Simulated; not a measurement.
**2H-GdCl2 monolayer in a perpendicular field**

What dipole does a perpendicular field induce in the 2H-GdCl2 monolayer, and does the gap follow? A positive field points along +c.

Calculated with an electronic-structure code; plane-wave DFT, r2SCAN-D4, built-in PAW.

## Step 1: The structure

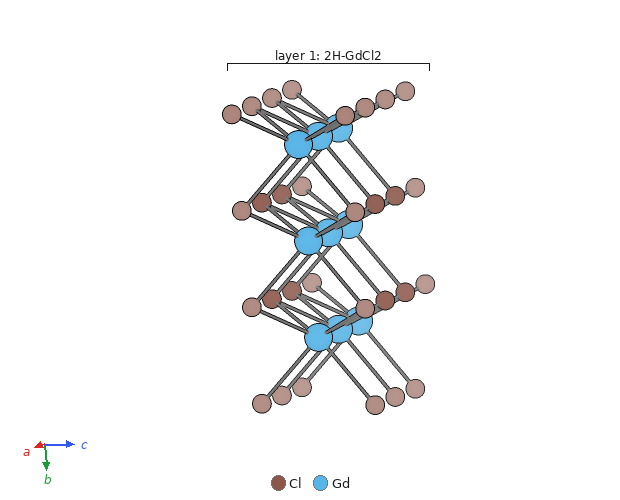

The starting structure, seen from the side, with the c axis across the page (chlorine brown, gadolinium blue). 2×2×1 cells are drawn. Some periodic images of atoms are drawn too.

The cell holds 3 atoms: 2 Cl and 1 Gd. Cell: a = 3.818 Å, b = 3.818 Å, c = 38.574 Å, α = 90.0°, β = 90.0°, γ = 120.0°. Vacuum lies along c.

Structure file:

```cif
data_structure
_symmetry_space_group_name_H-M 'P 1'
_symmetry_Int_Tables_number 1
_cell_length_a 3.8185
_cell_length_b 3.8185
_cell_length_c 38.5743
_cell_angle_alpha 90.000
_cell_angle_beta 90.000
_cell_angle_gamma 120.000
_cell_volume 487.09
loop_
_atom_site_label
_atom_site_type_symbol
_atom_site_fract_x
_atom_site_fract_y
_atom_site_fract_z
_atom_site_occupancy
Cl1 Cl 0.33333 0.66667 0.45108 1
Gd2 Gd 0.00000 0.00000 0.50000 1
Cl3 Cl 0.33333 0.66667 0.54892 1
```

## Step 2: Relaxing the slab

The starting cell is a guess, so the in-plane lattice and the atoms are relaxed first, with the slab cut off from its images along the normal.

Contents of input.yaml:

```yaml
crystal:
  lattice:
    - [3.818496, 0.0, 0.0]
    - [-1.909248, 3.3069145402, 0.0]
    - [0.0, 0.0, 38.574281441]
  atoms:
    - { symbol: Cl, position: [0.3333333333, 0.6666666667, 0.4510777479] }
    - { symbol: Gd, position: [0.0, 0.0, 0.5], spin: 7.0 }
    - { symbol: Cl, position: [0.3333333333, 0.6666666667, 0.5489222521] }
  periodic: [true, true, false]
magnetization:
  spin_polarized: true
kpoints:
  mp_grid: { grid: [12, 12, 1] }
hamiltonian:
  xc: r2scan
  dispersion: d4
scf:
  occupations: { method: fermi_dirac, width: 0.05 }
  convergence: { dr2_threshold: 1.0e-09 }
relax:
  f_tol: 0.004
  max_steps: 90
  cell: {}
output:
  write_potential: true
  write_density: true
  volumetric_format: npy
```

Command:

```
$ dft run input.yaml --threads 4 --pin off --max-ram 6144MiB --backend cpu --events-out ev --progress --plain --runs-dir out
```

Numbers of over 12 decimals in the logs are rounded to 6 here.

What it wrote:

```text
Warning: relax.cell: scf.convergence.dr2_threshold = 1e-9 eV is looser than the 1.58118741785e-10 eV advised for a relaxation that steers and ends on the stress (1e-10 eV for each atom of the cell: 3, times the square of relax.cell.stress_2d_tol = 0.05 N/m over 13.8 Å (the atoms' height at the walk's start and 5 Å past either face), 3.630e-2 GPa, over a crystal's default 0.05). What an SCF threshold leaves in a stress goes as its square root, and in the free energy as the threshold itself, and one threshold admits the most on a small cell: [figures from the program's tests cut] Set scf.convergence.dr2_threshold to 1.58118741785e-10 eV or tighter. [rest of the remark cut]
Engine: dft, x86_64-unknown-linux-gnu
Pseudopotentials: kind: paw
Pseudopotential: Cl, paw, valence charge 7, recommended cutoff 500 eV (meta_gga), Cl.paw
Pseudopotential: Gd, paw, valence charge 18, recommended cutoff 500 eV (meta_gga), Gd.paw
Functional definition: r2SCAN
  parameter k0 = 0.174
  parameter k1 = 0.065
  parameter a1 = 4.9479
  exchange = r2scan_x(k0 = k0, k1 = k1, a1 = a1)
  correlation = r2scan_c
Crystal: 3 atoms, lattice volume = 487.094 Å³
Basis set: ecut = 500 eV, 12195 PW (Γ), exchange–correlation on 120×120×1152 points (64 copies of the dense FFT grid, shifted against one another)
Bands: 24, of which v1, the nominal top of the filled ones, is band 16 counted from 1 (15 counted from 0)
Symmetry: 12 space group operations
Space group: P-6m2 (ITA 187), of the structure as read, at distance tolerance 7.9e-5 Å
Magnetic group: BNS 187.209 (UNI 1439), of the structure as read, at distance tolerance 7.9e-5 Å
k-points: 19 of 144 (time reversal used)
Non-local potential: Cl, projectors of the file, l = 0: 2, l = 1: 2, l = 2: 2
Non-local potential: Gd, projectors of the file, l = 0: 3, l = 1: 2, l = 2: 2, l = 3: 3
PAW form: soft (Blöchl's): semilocal exchange-correlation on the pseudo side does not see the compensation charge
PAW frozen core: Cl, regenerated for the run's functional (the file was generated under x = pbe(κ = 0.804, μ = 0.219515), c = pbe(β = 0.066725))
PAW frozen core: Gd, regenerated for the run's functional (the file was generated under x = pbe(κ = 0.804, μ = 0.219515), c = pbe(β = 0.066725))
PAW one-centre angular grid: Cl, 302 points (default); XC on 160 Gauss nodes
PAW one-centre angular grid: Gd, 2702 points (default); XC on 224 Gauss nodes
Initial density: superposition of atomic densities (neutral atoms: chi_scale 0, normalization atom)
Starting moments: Σ|m| = 7 μB on 1 of 3 sites
Initial wavefunctions: pseudopotential atomic-orbital guess
Functional: x = r2scan, c = r2scan; τ floored in thin density (d = 2e-4 eV/Å³)
SCF iter   1: F=—  HF=-11519.726522 eV  |F-HF|=—  |Δ(HF+E_count)|=         —  Δρ=1.16e-2 (↑6.73e-3 ↓1.16e-2)  dr2=1.02e0  dr2_τ=2.43e-2  dr2_m=2.42e-1  M=7.506 μB ∫|m|=7.523 μB  β_m=1.00  ethr=3.10e-3  ⟨swp⟩=12.8  Hψ=6741  notcnv=0
Mixer restart at iter 1: flushing history
preconditioner: auto → LDOS  [metal: Δε(μ)=0.013 eV  Ē_g=9.559 eV  σ=0.050 eV  W_gap=0.06  n_scr=20 (ndim 8)  ℏωp=8.2 eV  f_vac=0.804  D(μ)=4.74/eV (n_scr^D=16)]
spin=Collinear: LDOS preconditioning applied to the charge; magnetization (m = ρ↑ − ρ↓) channel mixes plain (no charge-response kernel on spin).
SCF iter   2: F=—  HF=-11519.880749 eV  |F-HF|=—  |Δ(HF+E_count)|=   1.54e-1  Δρ=5.84e-3 (↑3.96e-3 ↓5.84e-3)  dr2=5.17e-1  dr2_τ=3.48e-3  dr2_m=1.55e-2  M=7.696 μB ∫|m|=7.723 μB  β_m=1.00  ethr=3.10e-3  ⟨swp⟩=4.1  Hψ=2212  notcnv=0  defer=1  κ⁻¹=1.0e0(r=1)
SCF iter   3: F=—  HF=-11519.913219 eV  |F-HF|=—  |Δ(HF+E_count)|=   3.25e-2  Δρ=2.90e-3 (↑2.58e-3 ↓2.90e-3)  dr2=1.14e-1  dr2_τ=2.40e-3  dr2_m=4.88e-4  M=7.794 μB ∫|m|=7.838 μB  β_m=1.00  ethr=1.62e-3  ⟨swp⟩=5.1  Hψ=2516  notcnv=0  defer=3  κ⁻¹=1.7e-1(r=2)
SCF iter   4: F=—  HF=-11520.142166 eV  |F-HF|=—  |Δ(HF+E_count)|=   2.29e-1  Δρ=1.64e-3 (↑1.32e-3 ↓1.64e-3)  dr2=2.06e-2  dr2_τ=5.07e-4  dr2_m=1.34e-3  M=7.867 μB ∫|m|=7.916 μB  β_m=1.00  ethr=3.57e-4  ⟨swp⟩=4.4  Hψ=2391  notcnv=0  defer=3  κ⁻¹=2.1e-2(r=3)
SCF iter   5: F=—  HF=-11520.185227 eV  |F-HF|=—  |Δ(HF+E_count)|=   4.31e-2  Δρ=1.41e-3 (↑1.02e-3 ↓1.41e-3)  dr2=1.11e-2  dr2_τ=2.39e-4  dr2_m=1.29e-3  M=7.906 μB ∫|m|=7.953 μB  β_m=1.00  ethr=6.45e-5  ⟨swp⟩=3.7  Hψ=2137  notcnv=0  defer=7  κ⁻¹=3.1e-3(r=4)
SCF iter   6: F=—  HF=-11520.289568 eV  |F-HF|=—  |Δ(HF+E_count)|=   1.04e-1  Δρ=5.01e-4 (↑3.69e-4 ↓5.01e-4)  dr2=3.66e-3  dr2_τ=5.75e-5  dr2_m=1.09e-4  M=7.998 μB ∫|m|=8.052 μB  β_m=1.00  ethr=3.46e-5  ⟨swp⟩=3.3  Hψ=2115  notcnv=0  defer=7  κ⁻¹=6.1e-4(r=5)
SCF iter   7: F=—  HF=-11520.289183 eV  |F-HF|=—  |Δ(HF+E_count)|=   3.85e-4  Δρ=3.65e-4 (↑3.34e-4 ↓3.65e-4)  dr2=1.38e-3  dr2_τ=3.29e-5  dr2_m=3.01e-5  M=7.999 μB ∫|m|=8.051 μB  β_m=1.00  ethr=1.14e-5  ⟨swp⟩=2.9  Hψ=2011  notcnv=0  defer=7  κ⁻¹=4.4e-4(r=6)
SCF iter   8: F=—  HF=-11520.295097 eV  |F-HF|=—  |Δ(HF+E_count)|=   5.91e-3  Δρ=5.71e-4 (↑1.60e-4 ↓5.71e-4)  dr2=1.41e-3  dr2_τ=7.43e-6  dr2_m=4.76e-4  M=8.000 μB ∫|m|=8.058 μB  β_m=1.00  ethr=4.33e-6  ⟨swp⟩=2.6  Hψ=1947  notcnv=0  defer=7  κ⁻¹=2.3e-4(r=7)
SCF iter   9: F=—  HF=-11520.296094 eV  |F-HF|=—  |Δ(HF+E_count)|=   9.97e-4  Δρ=3.09e-4 (↑9.46e-5 ↓3.09e-4)  dr2=4.42e-4  dr2_τ=2.60e-6  dr2_m=1.36e-4  M=8.000 μB ∫|m|=8.058 μB  β_m=1.00  ethr=4.33e-6  ⟨swp⟩=2.9  Hψ=1693  notcnv=0  defer=7  κ⁻¹=5.6e-5(r=8)
SCF iter  10: F=—  HF=-11520.296988 eV  |F-HF|=—  |Δ(HF+E_count)|=   8.94e-4  Δρ=9.43e-5 (↑4.18e-5 ↓9.43e-5)  dr2=4.95e-5  dr2_τ=6.20e-7  dr2_m=1.20e-5  M=8.000 μB ∫|m|=8.057 μB  β_m=1.00  ethr=1.38e-6  ⟨swp⟩=2.5  Hψ=1856  notcnv=0  defer=7  κ⁻¹=3.2e-5(r=8)
SCF iter  11: F=—  HF=-11520.297178 eV  |F-HF|=—  |Δ(HF+E_count)|=   1.90e-4  Δρ=2.83e-5 (↑1.67e-5 ↓2.83e-5)  dr2=3.57e-6  dr2_τ=1.13e-7  dr2_m=1.25e-6  M=8.000 μB ∫|m|=8.057 μB  β_m=1.00  ethr=1.55e-7  ⟨swp⟩=2.5  Hψ=1763  notcnv=0  defer=7  κ⁻¹=1.1e-5(r=8)
SCF iter  12: F=—  HF=-11520.297205 eV  |F-HF|=—  |Δ(HF+E_count)|=   2.68e-5  Δρ=2.16e-5 (↑7.80e-6 ↓2.16e-5)  dr2=2.62e-6  dr2_τ=2.61e-8  dr2_m=4.46e-7  M=8.000 μB ∫|m|=8.057 μB  β_m=1.00  ethr=1.11e-8  ⟨swp⟩=3.5  Hψ=2020  notcnv=0  defer=7  κ⁻¹=1.5e-5(r=8)
SCF iter  13: F=—  HF=-11520.297204 eV  |F-HF|=—  |Δ(HF+E_count)|=   5.70e-7  Δρ=1.11e-5 (↑3.91e-6 ↓1.11e-5)  dr2=7.20e-7  dr2_τ=4.90e-9  dr2_m=1.18e-7  M=8.000 μB ∫|m|=8.057 μB  β_m=1.00  ethr=8.19e-9  ⟨swp⟩=1.8  Hψ=1373  notcnv=0  defer=7  κ⁻¹=3.4e-6(r=8)
[...]
relax step   4: F+E_penalty+E_count = -11520.49351178 eV  Δ(F+E_penalty+E_count) = -2.937e-3 eV  max|allowed force component| = 1.585e-2 eV/Å  Δτ_max = 0.0063 Å  P = -0.117 N/m  Ω = 469.234 Å³  energy of the carried Pulay correction = +6.661e-4 eV  fix = [c, alpha, beta]  reactions: c -0.000 N/m  (9 SCF iters, accepted)
[...]
relax step   5: F+E_penalty+E_count = -11520.49368993 eV  Δ(F+E_penalty+E_count) = -1.781e-4 eV  max|allowed force component| = 4.018e-4 eV/Å  Δτ_max = 0.0002 Å  P = +0.002 N/m  Ω = 467.907 Å³  energy of the carried Pulay correction = +7.166e-4 eV  fix = [c, alpha, beta]  reactions: c +0.000 N/m  (8 SCF iters, accepted)
Initial wavefunctions: pseudopotential atomic-orbital guess (no wavefunctions were taken with the density)
iter 1 solved again at ethr=7.17e-7 eV; its pass at ethr=3.10e-3 eV (dr2=2.29e-4 eV) is discarded
SCF iter   1: F=—  HF=-11520.492885 eV  |F-HF|=—  |Δ(HF+E_count)|=         —  Δρ=1.94e-5 (↑1.05e-5 ↓1.94e-5)  dr2=3.68e-7  dr2_τ=1.10e-6  dr2_m=1.17e-7  M=8.000 μB ∫|m|=8.067 μB  β_m=1.00  ethr=7.17e-7  ⟨swp⟩=6.1  Hψ=10963  notcnv=0
eigensolver tolerance schedule: the retry pair's looser diagonalisation over-reported the residual by 621.66 of it (diagonalisation noise at 0.17 of the residual, at the tolerance the schedule requests for it); recorded, not acted on — ethr = c·dr2/N_el stays at c = 1.0e-1
preconditioner: auto → Resta (q_TF=auto, 1.745 Å⁻¹)  ε∞=1.7  [insulator: Δε(μ)=0.896 eV  Ē_g=9.824 eV  σ=0.050 eV  W_gap=1.00  n_scr=20 (ndim 8)  ℏωp=8.4 eV  f_vac=0.817  D(μ)=0.00/eV (n_scr^D=0)  ε∞_Penn≈1.7  vacuum switching on, ρ_ref=7.0e-3 e/Å³]
spin=Collinear: Resta preconditioning applied to the charge; magnetization (m = ρ↑ − ρ↓) channel mixes plain (no charge-response kernel on spin).
SCF iter   2: F=—  HF=-11520.492994 eV  |F-HF|=—  |Δ(HF+E_count)|=   1.09e-4  Δρ=1.06e-5 (↑1.03e-5 ↓1.06e-5)  dr2=1.84e-7  dr2_τ=9.68e-8  dr2_m=8.99e-10  M=8.000 μB ∫|m|=8.067 μB  β_m=1.00  ethr=1.15e-9  ⟨swp⟩=4.5  Hψ=2590  notcnv=0  κ⁻¹=1.0e0(r=1)
SCF iter   3: F=—  HF=-11520.492995 eV  |F-HF|=—  |Δ(HF+E_count)|=   4.54e-7  Δρ=6.66e-6 (↑6.66e-6 ↓6.60e-6)  dr2=7.49e-8  dr2_τ=3.95e-8  dr2_m=3.49e-10  M=8.000 μB ∫|m|=8.067 μB  β_m=1.00  ethr=5.76e-10  ⟨swp⟩=2.3  Hψ=1497  notcnv=0  κ⁻¹=4.0e-2(r=2)
SCF iter   4: F=—  HF=-11520.492995 eV  |F-HF|=—  |Δ(HF+E_count)|=   3.04e-7  Δρ=1.11e-6 (↑1.11e-6 ↓1.01e-6)  dr2=2.95e-9  dr2_τ=1.05e-9  dr2_m=7.20e-11  M=8.000 μB ∫|m|=8.067 μB  β_m=1.00  ethr=2.34e-10  ⟨swp⟩=2.9  Hψ=1792  notcnv=0  κ⁻¹=7.2e-3(r=3)
SCF iter   5: F=—  HF=-11520.492995 eV  |F-HF|=—  |Δ(HF+E_count)|=   6.34e-9  Δρ=2.91e-7 (↑2.43e-7 ↓2.91e-7)  dr2=4.04e-10  dr2_τ=3.08e-11  dr2_m=5.29e-11  M=8.000 μB ∫|m|=8.067 μB  β_m=1.00  ethr=3.13e-12  ⟨swp⟩=13.1  Hψ=8545  notcnv=0  κ⁻¹=8.8e-4(r=4)
SCF iter   6: F=-11520.492995 eV  HF=-11520.492995 eV  |F-HF|=4.07e-10  |Δ(HF+E_count)|=  6.91e-11  Δρ=1.44e-7 (↑1.44e-7 ↓1.38e-7)  dr2=1.25e-10  dr2_τ=7.02e-12  dr2_m=2.54e-12  M=8.000 μB ∫|m|=8.067 μB  ethr=1.26e-12  ⟨swp⟩=8.0  Hψ=4635  notcnv=0
SCF 6 converged in 6 iterations: F = -11520.492995 eV  dr2 = 1.25e-10
relax step   6: F+E_penalty+E_count = -11520.49299498 eV  Δ(F+E_penalty+E_count) = +6.949e-4 eV  max|allowed force component| = 3.743e-4 eV/Å  Δτ_max = 0.0000 Å  P = -0.000 N/m  Ω = 467.907 Å³  fix = [c, alpha, beta]  reactions: c -0.000 N/m  stress off target by 3.25e-4 N/m on what of the cell is left free  SCF on the basis re-selected at this cell (its energy is not comparable with the rows above)  (6 SCF iters)
basis re-selected at this cell: Δ(F+E_penalty+E_count) = +6.949e-4 eV, ΔP = -0.002 N/m vs the last step (what re-selecting the basis moved, of the pressure what is left beyond the Pulay correction that the steps carried, after the strain that the cell walked since its last selection, with what the two solves' SCF thresholds leave and, on support functions, any second-order correction that the steps lacked; it is no m [...]
WARN: The output density's exchange-correlation potential varies sharply where the density is thin. Do not read a vacuum level from v_tot or v_xc, or from such a field of the output density. On a cell that repeats whose density bears no net charge and no dipole along the vacuum's axis use v_es (v_loc + v_h of the components); under efield.dipole_correction with no amplitude use v_es + v_field, which holds any externa [...]
SCF converged after 6 iterations
Stability not checked: this state was not tested for a lower state beside it, because the mixer in use, unlike msr1, does not test its closes by its own steps (another_mixer; see scf.mixing.algorithm and scf.lower_state_search)
Magnetization: 8.0000 μB (20.0000 up, 12.0000 down)
Absolute magnetization: 8.0653 μB (∫|ρ↑−ρ↓|, with the PAW one-centre terms)
Spin contamination: 0.0139 ħ² per cell (⟨S²⟩ above its minimum at these occupations)
Per-site moments (μB) at R_I (Å): [(0.011157, 1.146587), (7.300037, 1.146587), (0.011157, 1.146587)]
Free energy (F): -11520.492995 eV
Harris-Foulkes:  -11520.492995 eV  (|F-HF|=4.07e-10)
Internal energy: -11520.492986 eV  (E = F + TS)
E sigma→0 (E₀):  -11520.492990 eV
Entropy (-TS):   -0.000009 eV (-0.003 meV/atom)
Fermi energy:    -4.185083 eV
--- Per-component energies (eV) ---
  E_band       = -551.307252
  E_kinetic    = 727.594086
  E_local      = -65201.521512  (includes V_loc(G=0)·N_el)
  E_nonlocal   = 339.740383
  E_hartree    = 32096.477639
  E_xc         = -435.904501
  E_vxc        = -555.319192  (∫ρ·V_xc dr)
  E_paw        = -7800.303069  (= ΣΔE_a)
  E_vpaw       = -84.455211  (= ΣTr[D̂ρ^β])
  E_aug_tail   = 0.000073  (compensation charges beyond the density's cutoff)
  E_vtau       = 29.699571  (kinetic-family band-sum trace: ∫τ·v_τ [+ j·A + Jᵃ·Aᵃ] dr)
  E_ewald      = 28753.530709
  E_disp       = -0.173307  (pairwise vdW)
  E_core_change = 0.066512  (= ΣΔE_core)
  E_smearing   = -0.000009  (= −TS)
  E_closure    = -0.000000  (closes the sum)
  Σ components = -11520.492995   (vs F -11520.492995, Δ=0.00e0)
--- Forces (eV/Å), atoms counted from 1 ---
  atom   1  Cl    -0.00000000    -0.00000000     0.00037426
  atom   2  Gd    -0.00000000    -0.00000000     0.00000000
  atom   3  Cl    -0.00000000    -0.00000000    -0.00037426
  max |Σ_I F_I| component: 2.87e-16 eV/Å
--- 2D stress c σ (N/m, compression-positive) ---
       -0.000325       0.000000       0.000000
        0.000000      -0.000325       0.000000
        0.000000       0.000000       0.000000
  P = ½ c Tr σ = -0.0003 N/m
--- Band table (eV; the first three rows and the last of 38) ---
  k-point 0 ↑: bands = [... 12 lower, -10.6234, -10.5840, -9.2714, -9.2714, -9.1055, -8.9097, -8.9097, -4.5803, ... 4 higher]
  k-point 1 ↑: bands = [... 12 lower, -10.5943, -10.5920, -9.4317, -9.2512, -9.1971, -8.9649, -8.9268, -4.6493, ... 4 higher]
  k-point 2 ↑: bands = [... 12 lower, -10.6117, -10.5255, -9.8086, -9.4309, -9.2019, -9.1110, -8.9871, -4.8574, ... 4 higher]
  k-point 18 ↓: bands = [... 12 lower, -3.5174, -3.5038, -3.4898, -3.4771, -3.3983, -3.3223, -3.3162, -2.2127, ... 4 higher]
  the weakly bound empty levels are not read free of the cell's end (no_gap_told)
--- Relaxed structure (5 steps of the walk, 5 accepted, 1 SCFs on fresh bases) ---
  F+E_penalty+E_count = -11520.49299498 eV   max|allowed force component| = 3.743e-4 eV/Å   (the final SCF, on the basis selected at the relaxed cell)
  cell:  # Å, volume = 467.9065 Å³
    - [3.742530, -8.433906163182297e-18, 0.0]
    - [-1.871265, 3.241126, 0.0]
    - [0.0, 0.0, 38.574281441]
  atoms:
    - { symbol: Cl, position: [0.333333, 0.666667, 0.454671] }
    - { symbol: Gd, position: [0, -2.878355989888598e-17, 0.5] }
    - { symbol: Cl, position: [0.333333, 0.666667, 0.545329] }
```

Wall time 2.2 min (4 threads of Intel Xeon Platinum 8375C at 2.90GHz (Ice Lake), shared host); peak memory 2 GiB; 8.4 min of CPU time.

Step by step:

| step | energy less that of the first step (eV) | largest force component (eV/Å) | volume (Å³) |
| --- | --- | --- | --- |
| 1 | 0.0000 | 1.0161 | 487.09 |
| 2 | -0.1733 | 0.2819 | 482.92 |
| 3 | -0.1934 | 0.0290 | 474.99 |
| 4 | -0.1963 | 0.0158 | 469.23 |
| 5 | -0.1965 | 0.0004 | 467.91 |
| 6* | -0.1958 | 0.0004 | 467.91 |

Relaxation steps marked * repeat the geometry before them on a plane-wave basis chosen anew for their cell, so energy and pressure can jump there.

Forces are held to the 12 operations that the run works with; a distortion that breaks them can't arise in this run.

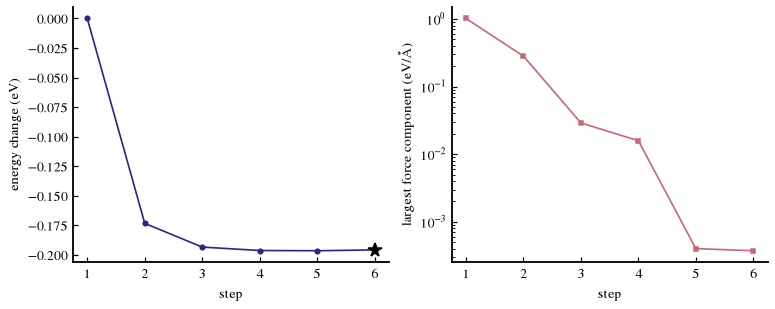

Energy and largest force along the relaxation. Stars mark steps on a basis chosen anew.

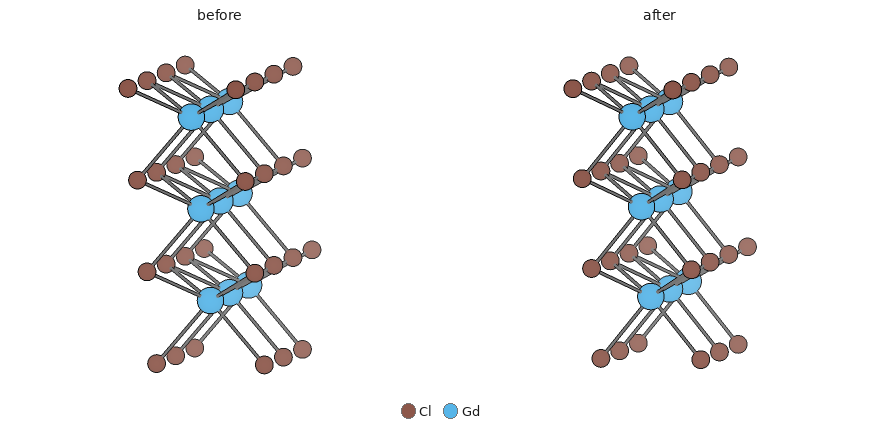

The structure before and after the relaxation, drawn at the same scale.

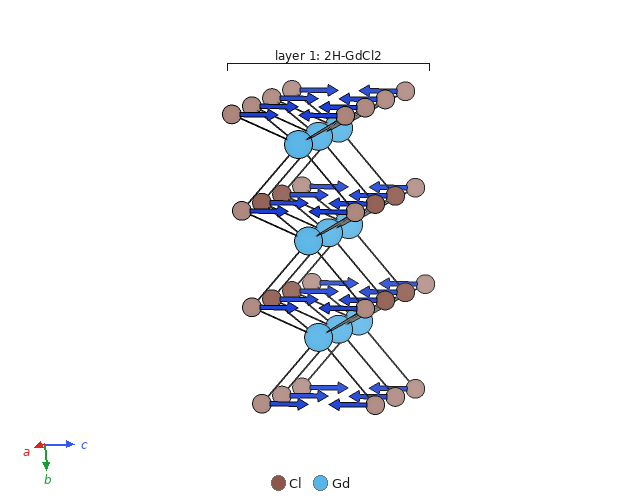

Displacements in the relaxation, exaggerated, measured against the changing cell; the longest in the cell stands for 0.14 Å. 2×2×1 cells are drawn. Some periodic images of atoms are drawn too.

| cell as run | before | after | change |
| --- | --- | --- | --- |
| a (Å) | 3.818 | 3.743 | -2.0 % |
| b (Å) | 3.818 | 3.743 | -2.0 % |

The atoms that moved most (Å, along periodic axes as changes of fractional coordinates times the final cell, across vacuum about the mean position):

| atom | dx | dy | dz | length |
| --- | --- | --- | --- | --- |
| Cl1 | 0.000 | 0.000 | 0.139 | 0.139 |
| Cl3 | 0.000 | 0.000 | -0.139 | 0.139 |

Final coordinates:

```xyz
3
Lattice="3.7425 0.0000 0.0000 -1.8713 3.2411 0.0000 0.0000 0.0000 38.5743" Properties=species:S:1:pos:R:3
Cl    0.0000    2.1608   17.5386
Gd    0.0000    0.0000   19.2871
Cl    0.0000    2.1608   21.0357
```

This step gave:

| Item | Value |
| --- | --- |
| total moment | 8.000 μB |
| site moments | 0.01116, 7.300, 0.01116 μB |

Site moment by atom:

| atom | site moment (μB) |
| --- | --- |
| Cl1 | 0.01 |
| Gd2 | 7.30 |
| Cl3 | 0.01 |

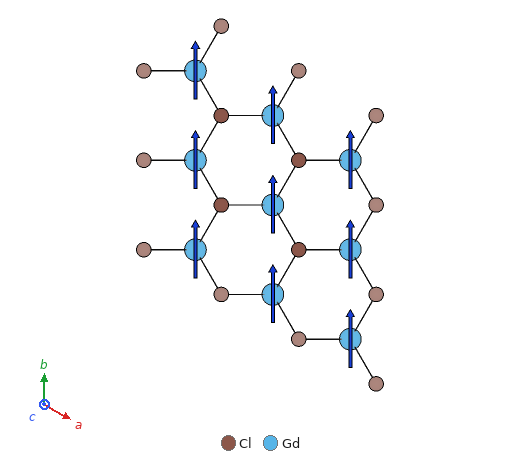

Site moment as arrows, the longest 7.30 μB. Up and down stand for the sign. Arrows give size and sign along the axis of quantisation, drawn up and down the page. 2×2×1 cells are drawn. Some periodic images of atoms are drawn too.

The lattice constant a goes from 3.818 to 3.743 Å.

[end of part 1 of 3]

[Logs are printed without paths, hosts, clocks, repeated set-up lines and the standing remarks that a program may print on its own settings, such as how far it seeks lower states.]

[Hosts, paths, dates, database ids (printed as entryN), source tags and the programs' standing remarks are cut or masked in the printed files.]

[Maps of the electrostatic potential energy from the program leave out the sawtooth potential of an applied field or a dipole correction, so their vacuum need not be flat; planar profiles and work functions include it.]
